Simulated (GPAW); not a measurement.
# 1T-IrSSe monolayer: work function by functional and basis

How far do functional and basis move the work function of 1T-IrSSe monolayer?

Calculated with GPAW 26.7.0; GPAW, PAW setups; layer in a repeated cell with vacuum, relaxation of atoms and in-plane cell, in the first sound run; inputs show where later runs differ.

### Step 1. The structure

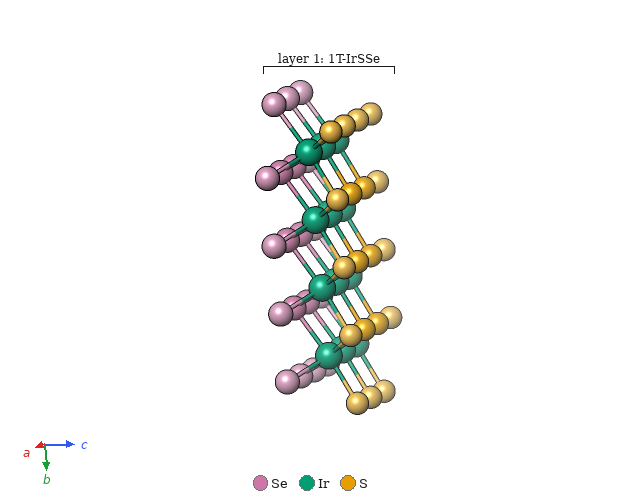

The cell as given, from the side, with the c axis across the page (selenium pink, iridium teal, sulfur orange). 2×3×1 cells are drawn. Some periodic images of atoms are drawn too.

The cell holds 3 atoms: 1 Se, 1 Ir and 1 S. Its edges and angles: a = 3.456 Å, b = 3.456 Å, c = 18.709 Å, α = 90.0°, β = 90.0°, γ = 120.0°. Vacuum lies along c.

Coordinates:

```cif
data_structure
_symmetry_space_group_name_H-M 'P 1'
_symmetry_Int_Tables_number 1
_cell_length_a 3.4560
_cell_length_b 3.4560
_cell_length_c 18.7085
_cell_angle_alpha 90.000
_cell_angle_beta 90.000
_cell_angle_gamma 120.000
_cell_volume 193.51
loop_
_atom_site_label
_atom_site_type_symbol
_atom_site_fract_x
_atom_site_fract_y
_atom_site_fract_z
_atom_site_occupancy
Se1 Se 0.66667 0.33333 0.42761 1
Ir2 Ir 0.00000 0.00000 0.50714 1
S3 S 0.33333 0.66667 0.57238 1
```

### Step 2. Relaxation

The atoms are relaxed first, since the surface dipole, and with it the work function, follows the positions of the outer layers.

Input file run.py:

```python
import json
import numpy as np
from ase import Atoms
from ase.filters import FrechetCellFilter
from ase.optimize import BFGS
from gpaw import GPAW, PW

slab = Atoms(
    ['Se', 'Ir', 'S'],
    positions=[
        [1.72798, 0.99765, 8.00000],
        [0.00000, 0.00000, 9.48792],
        [-0.00000, 1.99530, 10.70846]],
    cell=[[3.45596, 0.0, 0.0], [-1.72798, 2.99295, 0.0], [0.0, 0.0, 18.7085]],
    pbc=[True, True, True])

slab.calc = GPAW(mode=PW(600), xc='PBE', kpts={'size': (9, 9, 1), 'gamma': True},
                 occupations={'name': 'fermi-dirac', 'width': 0.05}, nbands='160%',
                 convergence={'density': 1e-05}, maxiter=200,
                 symmetry={'tolerance': 1e-3}, txt='slab.txt')
result = {}
# The in-plane cell is free; stress needs a cell that repeats along all three vectors
path = []
opt = BFGS(FrechetCellFilter(slab, mask=[1, 1, 0, 0, 0, 1]), maxstep=0.2)
opt.attach(lambda: path.append((slab.get_potential_energy(), slab.positions.tolist(), slab.get_forces().tolist())))
result['relaxed'] = bool(opt.run(fmax=0.02, steps=45))
result['path'] = path
result['cell'] = slab.cell.tolist()
print('in-plane lattice', slab.cell.cellpar().round(4)[[0, 1, 5]])
energy = slab.get_potential_energy()
fermi = slab.calc.get_fermi_level()
v = slab.calc.get_electrostatic_potential().mean((0, 1)) - fermi
n = slab.calc.get_pseudo_density().mean((0, 1))
L = slab.cell[2, 2]
z = np.arange(len(v)) * L / len(v)
low, high = slab.positions[:, 2].min(), slab.positions[:, 2].max()
below, above = np.interp([low - 5.8, high + 5.8], z, v)
slopes = [np.interp(x, z, np.gradient(v, z)) for x in (low - 5.8, high + 5.8)]
eps = np.array([[slab.calc.get_eigenvalues(k, s) for k in range(len(slab.calc.get_ibz_k_points()))]
                for s in range(slab.calc.get_number_of_spins())]) - fermi
top, bottom = eps[eps < 0].max(), eps[eps > 0].min()
dipole = slab.get_dipole_moment()[2]
print(f'energy {energy:.4f} eV, Fermi level {fermi:.4f} eV, dipole {dipole:.5f} e A')
print(f'potential 5.8 A off the faces, from the Fermi level: lower {below:.4f} eV, upper {above:.4f} eV')
print(f'slope of the potential there: lower {slopes[0]:.5f}, upper {slopes[1]:.5f} eV/A')
print(f'nearest levels on the mesh: {top:.4f} and {bottom:.4f} eV')
print('magnetic moment', round(slab.get_magnetic_moment(), 3))
result.update(energy=energy, fermi=fermi, dipole=dipole, below=below, above=above, slopes=slopes, edges=[top, bottom],
              z=z.tolist(), v=v.tolist(), n=n.tolist(), positions=slab.positions.tolist(),
              forces=slab.get_forces(apply_constraint=False).tolist(), moments=slab.get_magnetic_moments().tolist())
json.dump(result, open('result.json', 'w'))
```

On the command line:

```sh
$ OMP_NUM_THREADS=1 OPENBLAS_NUM_THREADS=1 python run.py
```

Log:

```text
Step          Energy          fmax
BFGS:    0      -17.481642        1.085936
BFGS:    1      -17.525087        0.823500
BFGS:    2      -17.591950        0.477762
BFGS:    3      -17.600018        0.540758
BFGS:    4      -17.629340        0.586908
BFGS:    5      -17.648518        0.530036
BFGS:    6      -17.658687        0.282475
BFGS:    7      -17.660892        0.137307
BFGS:    8      -17.661818        0.055313
BFGS:    9      -17.662064        0.017366
in-plane lattice [  3.6293   3.6293 120.    ]
energy -17.6525 eV, Fermi level -1.9532 eV, dipole 0.00174 e A
potential 5.8 A off the faces, from the Fermi level: lower 5.4720 eV, upper 5.4654 eV
slope of the potential there: lower 0.00140, upper 0.00143 eV/A
nearest levels on the mesh: -0.0535 and 0.1687 eV
magnetic moment 0.0
```

Elapsed: 6.5 min, on 1 thread of Arm Neoverse V1, shared host; peak memory 0.39 GiB.

This step gave:

- dipole along the normal: 0.001739 e·Å
- levels nearest the Fermi level on the mesh: -0.05351, 0.1687 eV from the Fermi level

The electrostatic potential energy of an electron (without an applied field's), less the Fermi level, planar mean by z:

| z (Å) | electrostatic potential energy of an electron (without an applied field's), less the Fermi level, planar mean (eV) |
| --- | --- |
| 0 | 5.47 |
| 1 | 5.47 |
| 2 | 5.47 |
| 3 | 5.47 |
| 4 | 5.47 |
| 5 | 5.47 |
| 6 | 5.38 |
| 7 | 3.66 |
| 8 | -15.3 |
| 9 | -8.19 |
| 10 | -12.4 |
| 11 | -4.29 |
| 12 | 5.02 |
| 13 | 5.44 |
| 14 | 5.46 |
| 15 | 5.46 |
| 16 | 5.46 |
| 17 | 5.47 |
| 18 | 5.47 |

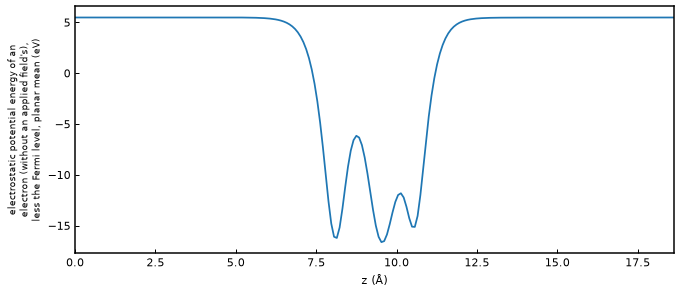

Electrostatic potential energy of an electron (without an applied field's), less the Fermi level, planar mean, plotted against z.

The pseudo valence density, planar mean by z:

```csv
z (Å),"pseudo valence density, planar mean (e/Å³)"
4,1.6e-5
5,2.6e-4
6,0.00465
7,0.0864
8,0.217
9,0.613
10,0.798
11,0.323
12,0.0259
13,0.00101
14,4.4e-5
```

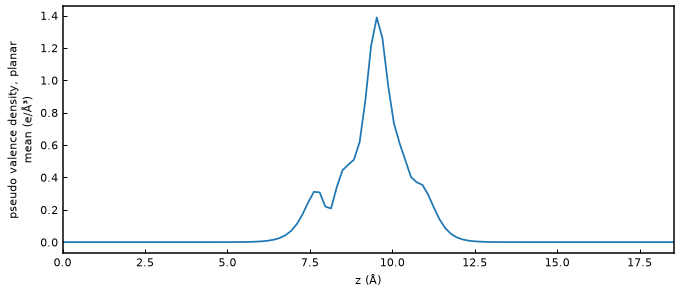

Pseudo valence density, planar mean against z.

The relaxation lowered the energy of the cell by 0.188 eV (energies extrapolated to zero smearing; the optimiser's log prints free energies). The largest force left on a free atom is 0.012 eV/Å.

### Step 3. Plane waves, PBE

The work function is the vacuum plateau of the electrostatic potential less the Fermi level; a dipole layer lets the two faces have plateaus of their own.

This step: GPAW, PAW setups; slab in vacuum (GPAW 26.7.0).

The cell differs from the one that the last finished run ended in (c 18.709 → 18.482 Å).

Edit run.py of step 2 so:

```diff
@@ -3,4 +3,2 @@
 from ase import Atoms
-from ase.filters import FrechetCellFilter
-from ase.optimize import BFGS
 from gpaw import GPAW, PW
@@ -10,21 +8,14 @@
     positions=[
-        [1.72798, 0.99765, 8.00000],
-        [0.00000, 0.00000, 9.48792],
-        [-0.00000, 1.99530, 10.70846]],
-    cell=[[3.45596, 0.0, 0.0], [-1.72798, 2.99295, 0.0], [0.0, 0.0, 18.7085]],
-    pbc=[True, True, True])
+        [1.81465, 1.04769, 8.00000],
+        [0.00000, -0.00000, 9.43302],
+        [-0.00000, 2.09538, 10.48169]],
+    cell=[[3.6293, 0.0, 0.0], [-1.81465, 3.14307, 0.0], [0.0, 0.0, 18.4817]],
+    pbc=[True, True, False])
 
-slab.calc = GPAW(mode=PW(600), xc='PBE', kpts={'size': (9, 9, 1), 'gamma': True},
+slab.calc = GPAW(mode=PW(400), xc='PBE', kpts={'size': (9, 9, 1), 'gamma': True},
                  occupations={'name': 'fermi-dirac', 'width': 0.05}, nbands='160%',
                  convergence={'density': 1e-05}, maxiter=200,
+                 poissonsolver={'dipolelayer': 'xy'},
                  symmetry={'tolerance': 1e-3}, txt='slab.txt')
 result = {}
-# The in-plane cell is free; stress needs a cell that repeats along all three vectors
-path = []
-opt = BFGS(FrechetCellFilter(slab, mask=[1, 1, 0, 0, 0, 1]), maxstep=0.2)
-opt.attach(lambda: path.append((slab.get_potential_energy(), slab.positions.tolist(), slab.get_forces().tolist())))
-result['relaxed'] = bool(opt.run(fmax=0.02, steps=45))
-result['path'] = path
-result['cell'] = slab.cell.tolist()
-print('in-plane lattice', slab.cell.cellpar().round(4)[[0, 1, 5]])
 energy = slab.get_potential_energy()
```

Log:

```text
energy -17.5881 eV, Fermi level -1.9111 eV, dipole 0.00133 e A
potential 5.8 A off the faces, from the Fermi level: lower 5.4801 eV, upper 5.4603 eV
slope of the potential there: lower -0.00002, upper 0.00005 eV/A
nearest levels on the mesh: -0.0535 and 0.1687 eV
magnetic moment 0.0
```

Elapsed: 27 s, on 1 thread; peak memory 0.19 GiB.

This step gave:

- dipole along the normal: 0.001329 e·Å
- levels nearest the Fermi level on the mesh: -0.05353, 0.1687 eV from the Fermi level
- upper work function: 5.460 eV
- lower work function: 5.480 eV

Table of electrostatic potential energy of an electron (without an applied field's), less the Fermi level, planar mean by z:

```csv
z (Å),"electrostatic potential energy of an electron (without an applied field's), less the Fermi level, planar mean (eV)"
0,5.47
1,5.48
2,5.48
3,5.48
4,5.48
5,5.47
6,5.35
7,3.09
8,-16.2
9,-9.91
10,-11.9
11,-2.08
12,5.13
13,5.45
14,5.46
15,5.46
16,5.46
17,5.46
18,5.46
```

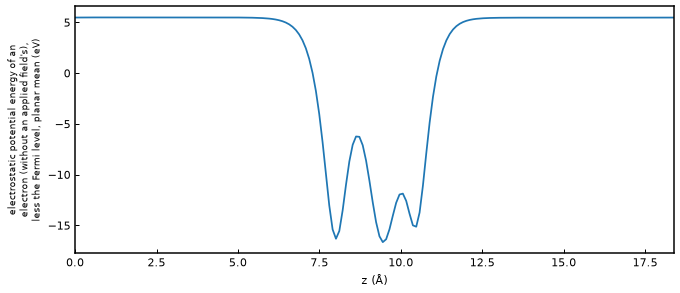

Electrostatic potential energy of an electron (without an applied field's), less the Fermi level, planar mean against z.

Pseudo valence density, planar mean against z:

```csv
z (Å),"pseudo valence density, planar mean (e/Å³)"
4,2.1e-5
5,3.5e-4
6,0.00617
7,0.110
8,0.197
9,0.742
10,0.710
11,0.287
12,0.0196
13,7.8e-4
14,3.4e-5
```

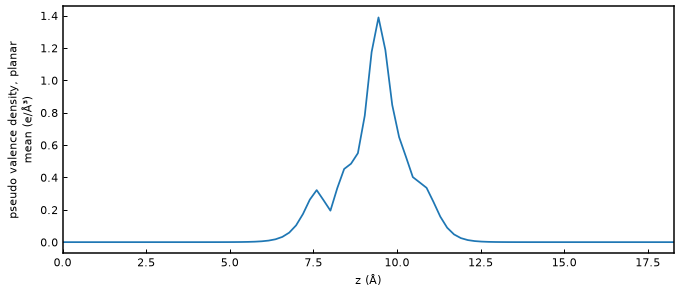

Pseudo valence density, planar mean, plotted against z.

The potential is flat to 4.7e-5 eV/Å where it is read, so the vacuum is wide enough.

### Step 4. Self-consistent run: xc = "RPBE"

The same geometry under RPBE, to see how far the functional moves the levels against the vacuum.

Edit run.py of step 3 so:

```diff
@@ -14,3 +14,3 @@
 
-slab.calc = GPAW(mode=PW(400), xc='PBE', kpts={'size': (9, 9, 1), 'gamma': True},
+slab.calc = GPAW(mode=PW(400), xc='RPBE', kpts={'size': (9, 9, 1), 'gamma': True},
                  occupations={'name': 'fermi-dirac', 'width': 0.05}, nbands='160%',
```

Log:

```text
energy -16.3977 eV, Fermi level -1.8294 eV, dipole 0.00057 e A
potential 5.8 A off the faces, from the Fermi level: lower 5.3918 eV, upper 5.3840 eV
slope of the potential there: lower -0.00002, upper 0.00005 eV/A
nearest levels on the mesh: -0.0542 and 0.1687 eV
magnetic moment 0.0
```

It took 28 s on 1 thread; peak memory 0.19 GiB.

Numbers from this step:

```yaml
dipole_along_the_normal: 5.72e-4 e·Å
levels_nearest_the_fermi_level_on_the_mesh: -0.05418, 0.1687 eV from the Fermi level
upper_work_function: 5.384 eV
lower_work_function: 5.392 eV
```

The electrostatic potential energy of an electron (without an applied field's), less the Fermi level, planar mean by z:

```
z (Å)  electrostatic potential energy of an electron (without an applied field's), less the Fermi level, planar mean (eV)
    0                                                                                                                5.39
    2                                                                                                                5.39
    4                                                                                                                5.39
    6                                                                                                                5.25
    8                                                                                                               -16.3
   10                                                                                                               -12.0
   12                                                                                                                5.05
   14                                                                                                                5.38
   16                                                                                                                5.38
   18                                                                                                                5.38
```

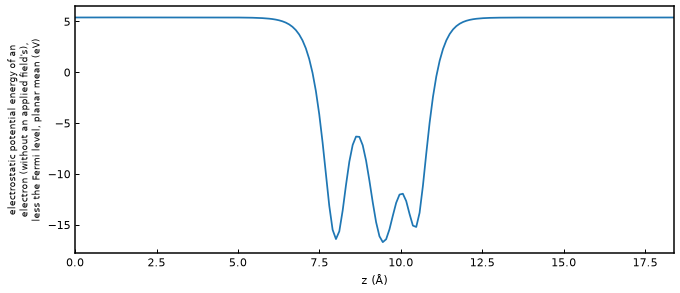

Electrostatic potential energy of an electron (without an applied field's), less the Fermi level, planar mean against z.

Pseudo valence density, planar mean against z:

```
z (Å)  pseudo valence density, planar mean (e/Å³)
    4                                      2.3e-5
    5                                      3.7e-4
    6                                     0.00614
    7                                       0.110
    8                                       0.198
    9                                       0.742
   10                                       0.709
   11                                       0.287
   12                                      0.0194
   13                                      8.1e-4
   14                                      3.7e-5
```

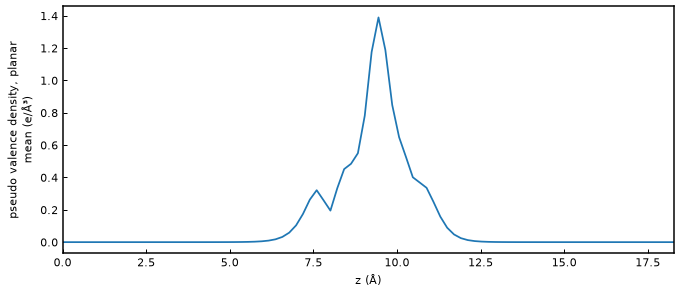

Pseudo valence density, planar mean, plotted against z.

Force by atom:

| atom | x (eV/Å) | y (eV/Å) | z (eV/Å) | size |
| --- | --- | --- | --- | --- |
| Se1 | 0.000 | 0.000 | -0.214 | 0.214 |
| Ir2 | 0.000 | 0.000 | -0.031 | 0.031 |
| S3 | 0.000 | 0.000 | 0.245 | 0.245 |

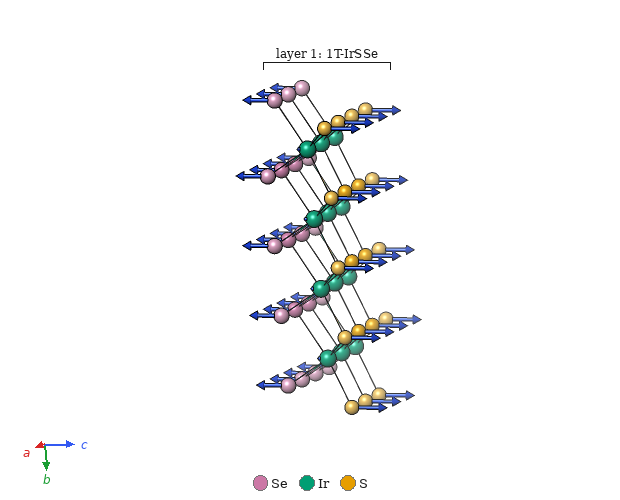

Force as arrows, the longest 0.245 eV/Å. 2×3×1 cells are drawn. Some periodic images of atoms are drawn too.

The upper face's work function is 5.384 eV, against 5.460 eV in the first plane-wave PBE run at this geometry.

### Step 5. Self-consistent run: xc = "vdW-DF2"

The same geometry under vdW-DF2, to see how far the functional moves the levels against the vacuum (the van der Waals functionals take revPBE setups).

Edit run.py of step 4 so:

```diff
@@ -14,3 +14,3 @@
 
-slab.calc = GPAW(mode=PW(400), xc='RPBE', kpts={'size': (9, 9, 1), 'gamma': True},
+slab.calc = GPAW(mode=PW(400), xc='vdW-DF2', kpts={'size': (9, 9, 1), 'gamma': True},
                  occupations={'name': 'fermi-dirac', 'width': 0.05}, nbands='160%',
```

Log:

```text
energy -266.1866 eV, Fermi level -2.1677 eV, dipole 0.00573 e A
potential 5.8 A off the faces, from the Fermi level: lower 5.8852 eV, upper 5.7956 eV
slope of the potential there: lower -0.00009, upper 0.00008 eV/A
nearest levels on the mesh: -0.0551 and 0.1624 eV
magnetic moment 0.0
```

It took 37 s on 1 thread; peak memory 0.34 GiB.

This step gave:

```
dipole along the normal                    : 0.005728 e·Å
levels nearest the Fermi level on the mesh : -0.05511, 0.1624 eV from the Fermi level
upper work function                        : 5.796 eV
lower work function                        : 5.885 eV
```

Electrostatic potential energy of an electron (without an applied field's), less the Fermi level, planar mean against z:

```
z (Å)  electrostatic potential energy of an electron (without an applied field's), less the Fermi level, planar mean (eV)
    0                                                                                                                5.84
    2                                                                                                                5.89
    4                                                                                                                5.88
    6                                                                                                                5.72
    8                                                                                                               -16.3
   10                                                                                                               -12.0
   12                                                                                                                5.41
   14                                                                                                                5.79
   16                                                                                                                5.80
   18                                                                                                                5.80
```

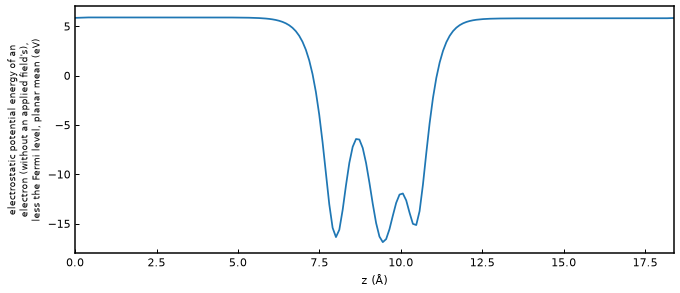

Electrostatic potential energy of an electron (without an applied field's), less the Fermi level, planar mean, plotted against z.

The upper face's work function is 5.796 eV, against 5.460 eV in the first plane-wave PBE run at this geometry.

### Step 6. Self-consistent run: xc = "LDA"

The same geometry under LDA, to see how far the functional moves the levels against the vacuum.

Edit run.py of step 5 so:

```diff
@@ -14,3 +14,3 @@
 
-slab.calc = GPAW(mode=PW(400), xc='vdW-DF2', kpts={'size': (9, 9, 1), 'gamma': True},
+slab.calc = GPAW(mode=PW(400), xc='LDA', kpts={'size': (9, 9, 1), 'gamma': True},
                  occupations={'name': 'fermi-dirac', 'width': 0.05}, nbands='160%',
```

Log:

```text
energy -20.1527 eV, Fermi level -2.1415 eV, dipole 0.00262 e A
potential 5.8 A off the faces, from the Fermi level: lower 5.7107 eV, upper 5.6704 eV
slope of the potential there: lower -0.00002, upper 0.00005 eV/A
nearest levels on the mesh: -0.0515 and 0.1681 eV
magnetic moment 0.0
```

Run time: 25 s. Hardware: 1 thread; peak memory 0.19 GiB.

This step gave:

```yaml
dipole_along_the_normal: 0.002618 e·Å
levels_nearest_the_fermi_level_on_the_mesh: -0.05148, 0.1681 eV from the Fermi level
upper_work_function: 5.670 eV
lower_work_function: 5.711 eV
```

Table of electrostatic potential energy of an electron (without an applied field's), less the Fermi level, planar mean by z:

```csv
z (Å),"electrostatic potential energy of an electron (without an applied field's), less the Fermi level, planar mean (eV)"
0,5.69
1,5.71
2,5.71
3,5.71
4,5.71
5,5.70
6,5.58
7,3.32
8,-16.0
9,-9.62
10,-11.7
11,-1.88
12,5.34
13,5.66
14,5.67
15,5.67
16,5.67
17,5.67
18,5.67
```

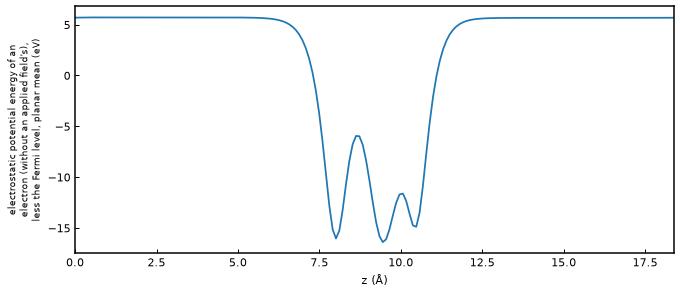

Electrostatic potential energy of an electron (without an applied field's), less the Fermi level, planar mean against z.

The upper face's work function is 5.670 eV, against 5.460 eV in the first plane-wave PBE run at this geometry.

### Step 7. Self-consistent run: xc = "revPBE"

The same geometry under revPBE, to see how far the functional moves the levels against the vacuum.

Edit run.py of step 6 so:

```diff
@@ -14,3 +14,3 @@
 
-slab.calc = GPAW(mode=PW(400), xc='LDA', kpts={'size': (9, 9, 1), 'gamma': True},
+slab.calc = GPAW(mode=PW(400), xc='revPBE', kpts={'size': (9, 9, 1), 'gamma': True},
                  occupations={'name': 'fermi-dirac', 'width': 0.05}, nbands='160%',
```

Log:

```text
energy -16.5724 eV, Fermi level -1.8320 eV, dipole 0.00052 e A
potential 5.8 A off the faces, from the Fermi level: lower 5.3866 eV, upper 5.3795 eV
slope of the potential there: lower -0.00002, upper 0.00005 eV/A
nearest levels on the mesh: -0.0541 and 0.1688 eV
magnetic moment 0.0
```

Elapsed: 27 s, on 1 thread; peak memory 0.2 GiB.

This step gave:

```
dipole along the normal                    : 5.23e-4 e·Å
levels nearest the Fermi level on the mesh : -0.05407, 0.1688 eV from the Fermi level
upper work function                        : 5.380 eV
lower work function                        : 5.387 eV
```

The upper face's work function is 5.380 eV, against 5.460 eV in the first plane-wave PBE run at this geometry.

### Step 8. OptPBE vdW: xc = "optPBE-vdW"

The same geometry under optPBE-vdW, to see how far the functional moves the levels against the vacuum (the van der Waals functionals take revPBE setups).

Edit run.py of step 7 so:

```diff
@@ -14,3 +14,3 @@
 
-slab.calc = GPAW(mode=PW(400), xc='revPBE', kpts={'size': (9, 9, 1), 'gamma': True},
+slab.calc = GPAW(mode=PW(400), xc='optPBE-vdW', kpts={'size': (9, 9, 1), 'gamma': True},
                  occupations={'name': 'fermi-dirac', 'width': 0.05}, nbands='160%',
```

Log:

```text
energy -51.0679 eV, Fermi level -2.0922 eV, dipole 0.00306 e A
potential 5.8 A off the faces, from the Fermi level: lower 5.7253 eV, upper 5.6780 eV
slope of the potential there: lower -0.00002, upper 0.00005 eV/A
nearest levels on the mesh: -0.0561 and 0.1659 eV
magnetic moment 0.0
```

It took 37 s on 1 thread; peak memory 0.34 GiB.

Numbers from this step:

```yaml
dipole_along_the_normal: 0.003061 e·Å
levels_nearest_the_fermi_level_on_the_mesh: -0.05611, 0.1659 eV from the Fermi level
upper_work_function: 5.678 eV
lower_work_function: 5.725 eV
```

The upper face's work function is 5.678 eV, against 5.460 eV in the first plane-wave PBE run at this geometry.

[end of part 1 of 2]

[Logs are printed without paths, hosts, clocks, repeated set-up lines and the standing remarks that a program may print on its own settings, such as how far it seeks lower states.]

[Hosts, paths, dates, database ids (printed as entryN), source tags and the programs' standing remarks are cut or masked in the printed files.]
